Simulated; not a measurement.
# Simulated STM of NCCN on Mg(0001), hcp site

Aim: Tersoff-Hamann images and vacuum spectra of NCCN on Mg(0001), hcp site.

Method: plane-wave DFT, PBE-D3(BJ), built-in PAW, in the first sound run; inputs show where later runs differ.

### 1. Starting point

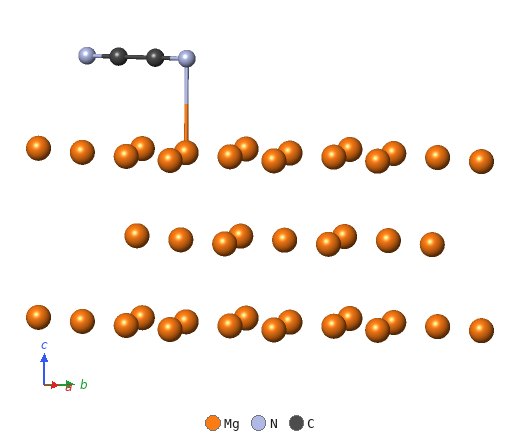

The cell as given, from the side, with the c axis up (magnesium orange, nitrogen light blue, carbon dark grey). Some periodic images of atoms are drawn too.

The cell holds 31 atoms: 27 Mg, 2 N and 2 C. Its edges and angles: a = 9.630 Å, b = 9.630 Å, c = 25.113 Å, α = 90.0°, β = 90.0°, γ = 60.0°. Vacuum lies along c.

### 2. Relaxing the slab

The structure is relaxed first, because levels and dipoles at a surface follow the positions of the outer atoms.

input.yaml

```yaml
crystal:
  lattice:
    - [9.63, 0.0, 0.0]
    - [4.815, 8.3398246384, 0.0]
    - [0.0, 0.0, 25.11304]
  atoms:
    - { symbol: Mg, position: [0.0, 0.0, 0.338469576] }
    - { symbol: Mg, position: [0.0, 0.33333333, 0.338469576] }
    - { symbol: Mg, position: [0.0, 0.66666667, 0.338469576] }
    - { symbol: Mg, position: [0.33333333, 0.0, 0.338469576] }
    - { symbol: Mg, position: [0.33333333, 0.33333333, 0.338469576] }
    - { symbol: Mg, position: [0.33333333, 0.66666667, 0.338469576] }
    - { symbol: Mg, position: [0.66666667, 0.0, 0.338469576] }
    - { symbol: Mg, position: [0.66666667, 0.33333333, 0.338469576] }
    - { symbol: Mg, position: [0.66666667, 0.66666667, 0.338469576] }
    - { symbol: Mg, position: [0.22222222, 0.22222222, 0.4422610723] }
    - { symbol: Mg, position: [0.22222222, 0.55555556, 0.4422610723] }
    - { symbol: Mg, position: [0.22222222, 0.88888889, 0.4422610723] }
    - { symbol: Mg, position: [0.55555556, 0.22222222, 0.4422610723] }
    - { symbol: Mg, position: [0.55555556, 0.55555556, 0.4422610723] }
    - { symbol: Mg, position: [0.55555556, 0.88888889, 0.4422610723] }
    - { symbol: Mg, position: [0.88888889, 0.22222222, 0.4422610723] }
    - { symbol: Mg, position: [0.88888889, 0.55555556, 0.4422610723] }
    - { symbol: Mg, position: [0.88888889, 0.88888889, 0.4422610723] }
    - { symbol: Mg, position: [0.0, 0.0, 0.5460525687] }
    - { symbol: Mg, position: [0.0, 0.33333333, 0.5460525687] }
    - { symbol: Mg, position: [0.0, 0.66666667, 0.5460525687] }
    - { symbol: Mg, position: [0.33333333, 0.0, 0.5460525687] }
    - { symbol: Mg, position: [0.33333333, 0.33333333, 0.5460525687] }
    - { symbol: Mg, position: [0.33333333, 0.66666667, 0.5460525687] }
    - { symbol: Mg, position: [0.66666667, 0.0, 0.5460525687] }
    - { symbol: Mg, position: [0.66666667, 0.33333333, 0.5460525687] }
    - { symbol: Mg, position: [0.66666667, 0.66666667, 0.5460525687] }
    - { symbol: "N", position: [0.3346871169, 0.3346871169, 0.661530424] }
    - { symbol: C, position: [0.2636243518, 0.2636243518, 0.661530424] }
    - { symbol: C, position: [0.1808200927, 0.1808200927, 0.661530424] }
    - { symbol: "N", position: [0.1097573275, 0.1097573275, 0.661530424] }
kpoints:
  mp_grid: { grid: [4, 4, 1] }
hamiltonian:
  xc: pbe
  dispersion: d3bj
scf:
  occupations: { method: fermi_dirac, width: 0.1 }
  convergence: { dr2_threshold: 1.0e-08 }
efield:
  axis: 3
  dipole_correction: true
  ramp_position: 0.97
  ramp_width: 0.06
relax:
  f_tol: 0.015
  max_steps: 90
  constraints: [{ sites: [0, 1, 2, 3, 4, 5, 6, 7, 8] }]
output:
  write_potential: true
  write_density: true
  volumetric_format: npy
```

Started as:

```
$ dft run input.yaml --threads 4 --pin off --max-ram 12288MiB --backend cpu --events-out ev --progress --plain --runs-dir out
```

Numbers of over 12 decimals in the logs are rounded to 6 here.

What it wrote:

```text
Engine: dft, aarch64-unknown-linux-gnu
Pseudopotentials: kind: paw
Pseudopotential: Mg, paw, valence charge 10, recommended cutoff 420 eV (normal), Mg.paw
Pseudopotential: N, paw, valence charge 5, recommended cutoff 420 eV (normal), N.paw
Pseudopotential: C, paw, valence charge 4, recommended cutoff 420 eV (normal), C.paw
Functional definition: PBE
  parameter kappa = 0.804
  parameter beta = 0.066725
  exchange = pbe_x(kappa = kappa, mu = beta*pi^2/3)
  correlation = pbe_c(beta = beta)
Crystal: 31 atoms, lattice volume = 2016.891 Å³
Basis set: ecut = 420 eV, 39329 PW (Γ), exchange–correlation on 144×144×360 points (8 copies of the dense FFT grid, shifted against one another)
Bands: 175, of which v1, the nominal top of the filled ones, is band 144 counted from 1 (143 counted from 0)
Symmetry: 2 space group operations
Space group: Cm (ITA 8), of the structure as read, at distance tolerance 1.3e-4 Å
k-points: 7 of 16 (time reversal used)
Non-local potential: Mg, projectors of the file, l = 0: 3, l = 1: 2, l = 2: 1
Non-local potential: N, projectors of the file, l = 0: 2, l = 1: 2, l = 2: 1
Non-local potential: C, projectors of the file, l = 0: 2, l = 1: 2, l = 2: 1
PAW form: soft (Blöchl's): semilocal exchange-correlation on the pseudo side does not see the compensation charge
PAW one-centre angular grid: Mg, 110 points (default); XC on 64 Gauss nodes
PAW one-centre angular grid: N, 110 points (default); XC on 64 Gauss nodes
PAW one-centre angular grid: C, 110 points (default); XC on 64 Gauss nodes
Initial density: superposition of atomic densities (neutral atoms: chi_scale 0, normalization atom), corrected by the library's trained network
Initial wavefunctions: pseudopotential atomic-orbital guess
Functional: x = pbe(κ = 0.804, μ = 0.219515), c = pbe(β = 0.066725)
SCF iter   1: F=—  HF=-53210.147990 eV  |F-HF|=—  |Δ(HF+E_count)|=         —  Δρ=3.25e-3  dr2=2.25e0  ethr=1.77e-3  p=-0.479 e·Å  D=-4.30e-2 V/Å  ΔV_dip=1.08 eV  dr2_dipole=8.11e-1  V_vac-E_F(+/−)=4.83/3.75 eV  ⟨swp⟩=16.4  Hψ=7795  notcnv=0  defer=9
efield: sawtooth ramp at fractional position 0.9700 (set: `efield.ramp_position`, or a place that a band, a saddle search or an elastic batch's reference lends), width 0.0600; the density the first Hamiltonian is built on has a dipole p = -0.479 e·Å; the dipole correction subtracts the counter field D = -4.30e-2 V/Å, which shifts the + side's vacuum level by +1.08 eV against the − side's; the planar-averaged density in the ramp window peaks in size at 2.6e-5 e/Å³
preconditioner: auto → LDOS  [metal: Δε(μ)=0.150 eV  Ē_g=4.889 eV  σ=0.100 eV  W_gap=0.36  n_scr=236 (ndim 8)  ℏωp=6.7 eV  f_vac=0.588  D(μ)=13.45/eV (n_scr^D=50)  β→1.0]
SCF iter   2: F=—  HF=-53211.457478 eV  |F-HF|=—  |Δ(HF+E_count)|=    1.31e0  Δρ=2.26e-2  dr2=5.87e1  ethr=7.81e-4  p=0.087 e·Å  D=7.76e-3 V/Å  ΔV_dip=-0.19 eV  dr2_dipole=1.68e1  V_vac-E_F(+/−)=3.82/4.02 eV  ⟨swp⟩=3.7  Hψ=2021  notcnv=0  defer=17  recentre
SCF iter   3: F=—  HF=-53210.036982 eV  |F-HF|=—  |Δ(HF+E_count)|=    1.42e0  Δρ=2.84e-3  dr2=1.53e0  ethr=7.81e-4  p=-0.404 e·Å  D=-3.62e-2 V/Å  ΔV_dip=0.91 eV  dr2_dipole=5.36e-1  V_vac-E_F(+/−)=4.66/3.75 eV  ⟨swp⟩=3.1  Hψ=1968  notcnv=0  defer=29
SCF iter   4: F=—  HF=-53209.924173 eV  |F-HF|=—  |Δ(HF+E_count)|=   1.13e-1  Δρ=2.18e-3  dr2=8.81e-1  ethr=5.30e-4  p=-0.320 e·Å  D=-2.87e-2 V/Å  ΔV_dip=0.72 eV  dr2_dipole=2.94e-1  V_vac-E_F(+/−)=4.48/3.76 eV  ⟨swp⟩=2.1  Hψ=1444  notcnv=0  defer=11
SCF iter   5: F=—  HF=-53209.817358 eV  |F-HF|=—  |Δ(HF+E_count)|=   1.07e-1  Δρ=8.59e-4  dr2=5.82e-2  ethr=3.06e-4  p=-0.195 e·Å  D=-1.75e-2 V/Å  ΔV_dip=0.44 eV  dr2_dipole=1.66e-2  V_vac-E_F(+/−)=4.21/3.77 eV  ⟨swp⟩=1.9  Hψ=1274  notcnv=0  defer=11
SCF iter   6: F=—  HF=-53209.814223 eV  |F-HF|=—  |Δ(HF+E_count)|=   3.13e-3  Δρ=7.41e-4  dr2=4.73e-2  ethr=2.02e-5  p=-0.149 e·Å  D=-1.34e-2 V/Å  ΔV_dip=0.34 eV  dr2_dipole=9.90e-3  V_vac-E_F(+/−)=4.11/3.78 eV  ⟨swp⟩=2.0  Hψ=1633  notcnv=0  defer=15
SCF iter   7: F=—  HF=-53209.815336 eV  |F-HF|=—  |Δ(HF+E_count)|=   1.11e-3  Δρ=7.39e-4  dr2=6.13e-2  ethr=1.64e-5  p=-0.141 e·Å  D=-1.27e-2 V/Å  ΔV_dip=0.32 eV  dr2_dipole=1.56e-2  V_vac-E_F(+/−)=4.09/3.77 eV  ⟨swp⟩=1.0  Hψ=1210  notcnv=0  defer=15
SCF iter   8: F=—  HF=-53209.813983 eV  |F-HF|=—  |Δ(HF+E_count)|=   1.35e-3  Δρ=5.53e-4  dr2=3.42e-2  ethr=1.64e-5  p=-0.142 e·Å  D=-1.28e-2 V/Å  ΔV_dip=0.32 eV  dr2_dipole=9.06e-3  V_vac-E_F(+/−)=4.09/3.77 eV  ⟨swp⟩=1.0  Hψ=1210  notcnv=0  defer=15
SCF iter   9: F=—  HF=-53209.812540 eV  |F-HF|=—  |Δ(HF+E_count)|=   1.44e-3  Δρ=3.24e-4  dr2=1.17e-2  ethr=1.19e-5  p=-0.146 e·Å  D=-1.31e-2 V/Å  ΔV_dip=0.33 eV  dr2_dipole=3.17e-3  V_vac-E_F(+/−)=4.09/3.76 eV  ⟨swp⟩=1.0  Hψ=1210  notcnv=0  defer=15
SCF iter  10: F=—  HF=-53209.811744 eV  |F-HF|=—  |Δ(HF+E_count)|=   7.96e-4  Δρ=4.75e-5  dr2=2.88e-4  ethr=4.06e-6  p=-0.153 e·Å  D=-1.37e-2 V/Å  ΔV_dip=0.34 eV  dr2_dipole=9.02e-5  V_vac-E_F(+/−)=4.11/3.76 eV  ⟨swp⟩=1.0  Hψ=1210  notcnv=0  defer=15
SCF iter  11: F=—  HF=-53209.811726 eV  |F-HF|=—  |Δ(HF+E_count)|=   1.84e-5  Δρ=3.52e-5  dr2=1.40e-4  ethr=1.00e-7  p=-0.156 e·Å  D=-1.40e-2 V/Å  ΔV_dip=0.35 eV  dr2_dipole=3.74e-5  V_vac-E_F(+/−)=4.11/3.76 eV  ⟨swp⟩=2.0  Hψ=1465  notcnv=0  defer=15
SCF iter  12: F=—  HF=-53209.811727 eV  |F-HF|=—  |Δ(HF+E_count)|=   1.56e-6  Δρ=1.20e-5  dr2=1.42e-5  ethr=4.85e-8  p=-0.155 e·Å  D=-1.39e-2 V/Å  ΔV_dip=0.35 eV  dr2_dipole=3.67e-6  V_vac-E_F(+/−)=4.11/3.76 eV  ⟨swp⟩=1.0  Hψ=1210  notcnv=0  defer=15
SCF iter  13: F=—  HF=-53209.811765 eV  |F-HF|=—  |Δ(HF+E_count)|=   3.78e-5  Δρ=3.60e-6  dr2=6.30e-7  ethr=4.93e-9  p=-0.155 e·Å  D=-1.39e-2 V/Å  ΔV_dip=0.35 eV  dr2_dipole=1.09e-7  V_vac-E_F(+/−)=4.11/3.76 eV  ⟨swp⟩=2.0  Hψ=1237  notcnv=0  defer=15
SCF iter  14: F=—  HF=-53209.811765 eV  |F-HF|=—  |Δ(HF+E_count)|=   6.13e-9  Δρ=9.39e-7  dr2=1.77e-8  ethr=2.19e-10  p=-0.155 e·Å  D=-1.39e-2 V/Å  ΔV_dip=0.35 eV  dr2_dipole=2.96e-12  V_vac-E_F(+/−)=4.11/3.76 eV  ⟨swp⟩=2.0  Hψ=1516  notcnv=0  defer=15
SCF iter  15: F=-53209.811765 eV  HF=-53209.811765 eV  |F-HF|=7.11e-9  |Δ(HF+E_count)|=   8.51e-9  Δρ=3.10e-7  dr2=2.30e-9  ethr=3.47e-12  p=-0.155 e·Å  D=-1.39e-2 V/Å  ΔV_dip=0.35 eV  dr2_dipole=3.88e-11  V_vac-E_F(+/−)=4.11/3.76 eV  ⟨swp⟩=8.1  Hψ=6283  notcnv=0
SCF 1 converged in 15 iterations: F = -53209.811765 eV  dr2 = 2.30e-9
  greatest PAW one-centre occupation: 1.000 electrons in one spin orbital (limit 2), on the Mg atom at site 16 (counted from 0), in its partial waves of l = 0
[...]
SCF iter   5: F=—  HF=-53210.925601 eV  |F-HF|=—  |Δ(HF+E_count)|=   1.41e-4  Δρ=4.26e-6  dr2=4.63e-7  ethr=8.97e-10  p=-0.331 e·Å  D=-2.97e-2 V/Å  ΔV_dip=0.74 eV  dr2_dipole=2.84e-9  V_vac-E_F(+/−)=4.49/3.75 eV  ⟨swp⟩=3.0  Hψ=1570  notcnv=0  defer=23
SCF iter   6: F=—  HF=-53210.925602 eV  |F-HF|=—  |Δ(HF+E_count)|=   9.75e-7  Δρ=8.45e-7  dr2=1.56e-8  ethr=1.61e-10  p=-0.331 e·Å  D=-2.97e-2 V/Å  ΔV_dip=0.74 eV  dr2_dipole=3.93e-12  V_vac-E_F(+/−)=4.49/3.75 eV  ⟨swp⟩=2.0  Hψ=1475  notcnv=0  defer=23
SCF iter   7: F=-53210.925602 eV  HF=-53210.925602 eV  |F-HF|=1.51e-8  |Δ(HF+E_count)|=   1.44e-7  Δρ=1.48e-7  dr2=5.82e-10  ethr=3.47e-12  p=-0.331 e·Å  D=-2.97e-2 V/Å  ΔV_dip=0.74 eV  dr2_dipole=2.41e-11  V_vac-E_F(+/−)=4.49/3.75 eV  ⟨swp⟩=9.3  Hψ=6392  notcnv=0
SCF 24 converged in 7 iterations: F = -53210.925602 eV  dr2 = 5.82e-10
relax step  24: F+E_penalty+E_count = -53210.92560194 eV  Δ(F+E_penalty+E_count) = -3.970e-4 eV  max|allowed force component| = 1.433e-2 eV/Å  Δτ_max = 0.0156 Å  (7 SCF iters, accepted)
NSCF: frozen V_eff on 7 k-points
the band table was solved once a step of the walk had ended and its energy, with any forces and stress, was formed, with the checks that follow a solve (5437 applications of the Hamiltonian). They found nothing against the state; the energy, forces and stress were not computed again (output.eigenvalues in the input reference)
WARN: The output density's exchange-correlation potential varies sharply where the density is thin. Do not read a vacuum level from v_tot or v_xc, or from such a field of the output density. On a cell that repeats whose density bears no net charge and no dipole along the vacuum's axis use v_es (v_loc + v_h of the components); under efield.dipole_correction with no amplitude use v_es + v_field, which holds any externa [...]
SCF converged after 7 iterations
Free energy (F): -53210.925602 eV
Harris-Foulkes:  -53210.925602 eV  (|F-HF|=1.51e-8)
Internal energy: -53210.419829 eV  (E = F + TS)
E sigma→0 (E₀):  -53210.672716 eV
Entropy (-TS):   -0.505773 eV (-16.315 meV/atom)
Fermi energy:    -0.889629 eV
Dipole field:    D = -0.029656 V/Å  (p = -0.330544 e·Å, saw-weighted, corrected)
Work function:   Φ+ = 4.4901 eV   Φ− = 3.7453 eV
Levels:          The Fermi level and band energies are counted from a zero that moves with the ramp; work functions are not
--- Per-component energies (eV) ---
  E_band       = -11599.314144
  E_kinetic    = 2446.423021
  E_local      = -226168.128598  (includes V_loc(G=0)·N_el)
  E_nonlocal   = 2733.463514
  E_hartree    = 105731.992154
  E_xc         = -970.305124
  E_vxc        = -1243.463874  (∫ρ·V_xc dr)
  E_paw        = -8353.903473  (= ΣΔE_a)
  E_vpaw       = -821.355636  (= ΣTr[D̂ρ^β])
  E_aug_tail   = 0.000115  (compensation charges beyond the density's cutoff)
  E_efield     = 0.004901  (sawtooth field / dipole correction)
  E_vefield    = -10.233629  (∫n·V_field dr)
  E_ewald      = 71375.908527
  E_disp       = -5.874867  (pairwise vdW)
  E_smearing   = -0.505773  (= −TS)
  E_closure    = 0.000000  (closes the sum)
  Σ components = -53210.925602   (vs F -53210.925602, Δ=0.00e0)
--- Forces (eV/Å), atoms counted from 1 ---
  atom   1  Mg     0.02237647     0.01291906     0.00367753
  atom   2  Mg    -0.04572007     0.02865521    -0.03023833
  atom   3  Mg     0.01536102    -0.02469564     0.01645568
  atom   4  Mg     0.00195611    -0.05392235    -0.03023833
  atom   5  Mg     0.01873140     0.01081458     0.03089905
  atom   6  Mg    -0.02175916     0.03349223     0.01798785
  atom   7  Mg    -0.01370655     0.02565085     0.01645568
  atom   8  Mg     0.01812554    -0.03559010     0.01798785
  atom   9  Mg     0.00635829     0.00367096    -0.04634369
  atom  10  Mg    -0.00138683    -0.00080068    -0.00117190
  atom  11  Mg    -0.00049114     0.00062902    -0.00005688
  atom  12  Mg     0.00124255    -0.00008358     0.00191995
  atom  13  Mg     0.00029918    -0.00073985    -0.00005688
  atom  14  Mg    -0.00035886    -0.00020719     0.00048830
  atom  15  Mg    -0.00142615     0.00116729     0.00130440
  atom  16  Mg     0.00054889     0.00111787     0.00191995
  atom  17  Mg     0.00029783    -0.00181872     0.00130440
  atom  18  Mg    -0.00032397    -0.00018705    -0.00037707
  atom  19  Mg     0.00093159     0.00053785     0.00727119
  atom  20  Mg    -0.00654429     0.00950900    -0.00623926
  atom  21  Mg     0.00016544    -0.00152892     0.00030555
  atom  22  Mg     0.00496290    -0.01042202    -0.00623926
  atom  23  Mg     0.00775778     0.00447895    -0.00037878
  atom  24  Mg    -0.00054696    -0.00078454    -0.00001378
  atom  25  Mg    -0.00124137     0.00090774     0.00030555
  atom  26  Mg    -0.00095291    -0.00008141    -0.00001378
  atom  27  Mg    -0.00103115    -0.00059534    -0.00081190
  atom  28  N      0.00795202     0.00459110     0.01042895
  atom  29  C      0.00549351     0.00317168     0.00554542
  atom  30  C     -0.00274409    -0.00158430    -0.00540161
  atom  31  N     -0.01432648    -0.00827140    -0.00668999
  max |Σ_I F_I| component: 1.42e-5 eV/Å
--- Band table (eV; the first three rows and the last of 7) ---
  k-point 0: bands = [... 140 lower, -1.1422, -1.1293, -1.0760, -1.0123, -0.8070, -0.7117, -0.5937, -0.0372, ... 27 higher]
  k-point 1: bands = [... 140 lower, -1.1693, -1.1053, -1.0631, -1.0040, -0.7518, -0.6017, -0.5394, -0.2806, ... 27 higher]
  k-point 2: bands = [... 140 lower, -1.3615, -1.1116, -1.0264, -0.8495, -0.8395, -0.7435, -0.5239, -0.4066, ... 27 higher]
  k-point 6: bands = [... 140 lower, -1.1099, -1.1068, -1.0136, -0.9109, -0.7905, -0.7752, -0.6883, -0.3543, ... 27 higher]
--- Relaxed structure (24 steps of the walk, 23 accepted, 0 SCFs on fresh bases) ---
  F+E_penalty+E_count = -53210.92560194 eV   max|allowed force component| = 1.433e-2 eV/Å
  atoms:
    - { symbol: Mg, position: [0.0, 0.0, 0.338469576] }
    - { symbol: Mg, position: [-2.7755575615628914e-17, 0.33333333, 0.338469576] }
    - { symbol: Mg, position: [0.0, 0.666667, 0.338469576] }
    - { symbol: Mg, position: [0.333333, 0, 0.338469576] }
    - { symbol: Mg, position: [0.333333, 0.33333333, 0.338469576] }
    - { symbol: Mg, position: [0.333333, 0.666667, 0.338469576] }
    - { symbol: Mg, position: [0.666667, 0.0, 0.338469576] }
    - { symbol: Mg, position: [0.666667, 0.333333, 0.338469576] }
    - { symbol: Mg, position: [0.666667, 0.66666667, 0.338469576] }
    - { symbol: Mg, position: [0.222607, 0.222607, 0.438777] }
    - { symbol: Mg, position: [0.222869, 0.550827, 0.443056] }
    - { symbol: Mg, position: [0.219861, 0.888676, 0.440973] }
    - { symbol: Mg, position: [0.550827, 0.222869, 0.443056] }
    - { symbol: Mg, position: [0.556064, 0.556064, 0.441337] }
    - { symbol: Mg, position: [0.557801, 0.888913, 0.440905] }
    - { symbol: Mg, position: [0.888676, 0.219861, 0.440973] }
    - { symbol: Mg, position: [0.888913, 0.557801, 0.440905] }
    - { symbol: Mg, position: [0.892096, 0.892096, 0.442480] }
    - { symbol: Mg, position: [0.010874, 0.010874, 0.552980] }
    - { symbol: Mg, position: [-0.015729, 0.344181, 0.539125] }
    - { symbol: Mg, position: [-0.00138558, 0.674862, 0.543956] }
    - { symbol: Mg, position: [0.344181, -0.015729, 0.539125] }
    - { symbol: Mg, position: [0.331831, 0.331831, 0.551173] }
    - { symbol: Mg, position: [0.334357, 0.661230, 0.543145] }
    - { symbol: Mg, position: [0.674862, -0.00138558, 0.543956] }
    - { symbol: Mg, position: [0.661230, 0.334357, 0.543145] }
    - { symbol: Mg, position: [0.666863, 0.666863, 0.545034] }
    - { symbol: N, position: [0.326838, 0.326838, 0.646949] }
    - { symbol: C, position: [0.258975, 0.258975, 0.631079] }
    - { symbol: C, position: [0.201633, 0.201633, 0.590153] }
    - { symbol: N, position: [0.122086, 0.122086, 0.584555] }
```

It took 26 min on 4 threads of Arm Neoverse V1, shared host; peak memory 6.5 GiB.

The steps of the relaxation (22 of 24):

| step | energy less that of the first step (eV) | largest force component (eV/Å) |
| --- | --- | --- |
| 1 | 0.0000 | 0.4170 |
| 2 | -0.0409 | 0.3792 |
| 3 | -0.0830 | 0.4102 |
| 4 | -0.1238 | 0.4909 |
| 5 | -0.1397 | 0.3826 |
| 6 | -0.1931 | 0.2411 |
| 8 | -0.3985 | 0.4262 |
| 9 | -0.4945 | 0.5186 |
| 10 | -0.5827 | 0.1741 |
| 11 | -0.6492 | 0.5255 |
| 12 | -0.7115 | 0.4319 |
| 13 | -0.7912 | 0.3601 |
| 14 | -0.8494 | 0.4145 |
| 15 | -0.8496 | 0.4763 |
| 16 | -0.9228 | 0.3406 |
| 17 | -0.9596 | 0.6472 |
| 19 | -1.0854 | 0.5564 |
| 20 | -1.1023 | 0.2820 |
| 21 | -1.0866 | 0.9772 |
| 22 | -1.1127 | 0.0362 |
| 23 | -1.1134 | 0.0901 |
| 24 | -1.1138 | 0.0143 |

Relaxation step 21 was tried and not accepted.

The run keeps the 2 symmetry operations that it works with, so distortions that break them were not tested.

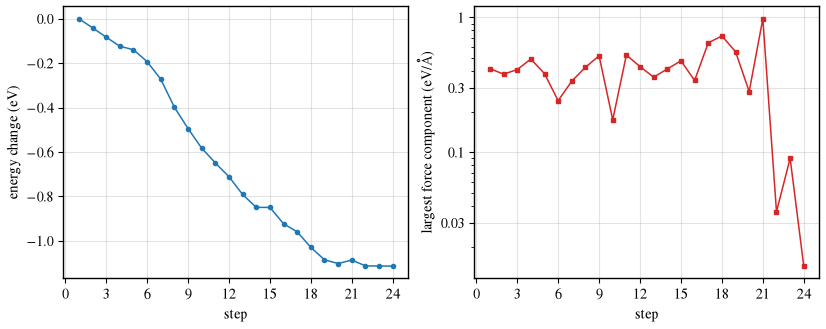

Energy and largest force along the relaxation.

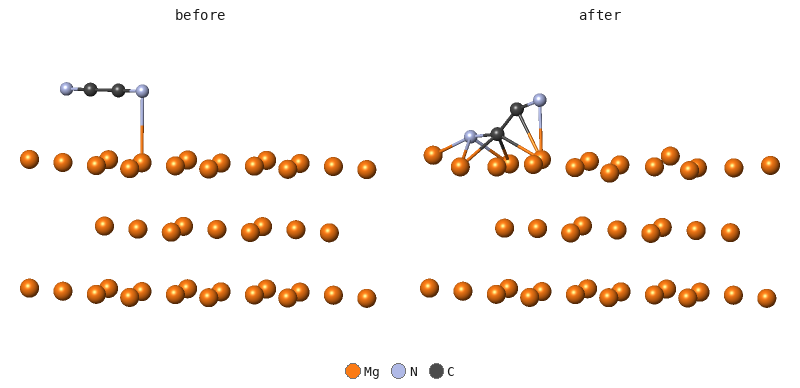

Before and after, at one scale. Bonds to atoms that aren't drawn are left out.

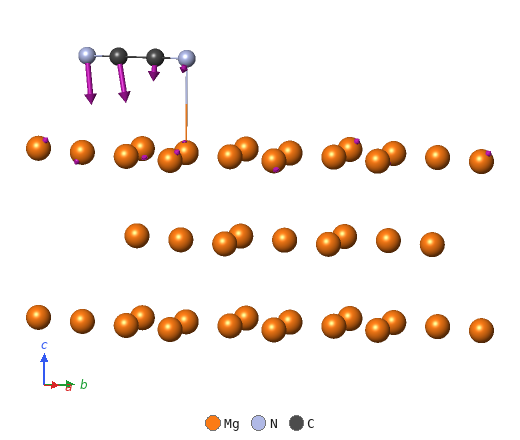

Displacements in the relaxation, scaled; the longest in the cell stands for 1.94 Å. Some periodic images of atoms are drawn too.

The atoms that moved most (Å):

| atom | dx | dy | dz | length |
| --- | --- | --- | --- | --- |
| N31 | 0.178 | 0.103 | -1.933 | 1.944 |
| C30 | 0.301 | 0.174 | -1.793 | 1.826 |
| C29 | -0.067 | -0.039 | -0.765 | 0.769 |
| N28 | -0.113 | -0.065 | -0.366 | 0.389 |
| Mg19 | 0.157 | 0.091 | 0.174 | 0.251 |
| Mg22 | 0.029 | -0.131 | -0.174 | 0.220 |
| Mg20 | -0.099 | 0.090 | -0.174 | 0.220 |
| Mg23 | -0.022 | -0.013 | 0.129 | 0.131 |

This step gave:

| Quantity | Value |
| --- | --- |
| energy at zero smearing | -53210.6727 eV |
| work function, upper face | 4.490 eV |
| work function, lower face | 3.745 eV |
| dipole along the normal | -0.3305 e·Å |
| step between the vacuum levels | 0.7447 eV |

The relaxation took 24 steps and lowered the energy by 1.1 eV; the largest force on the free atoms ends at 0.014 eV/Å.

The work function of the upper face is 4.49 eV.

(Continued in part 2 of 3.)

[Logs are printed without paths, hosts, clocks, repeated set-up lines and the standing remarks that a program may print on its own settings, such as how far it seeks lower states.]

[Hosts, paths, dates, database ids (printed as entryN), source tags and the programs' standing remarks are cut or masked in the printed files.]
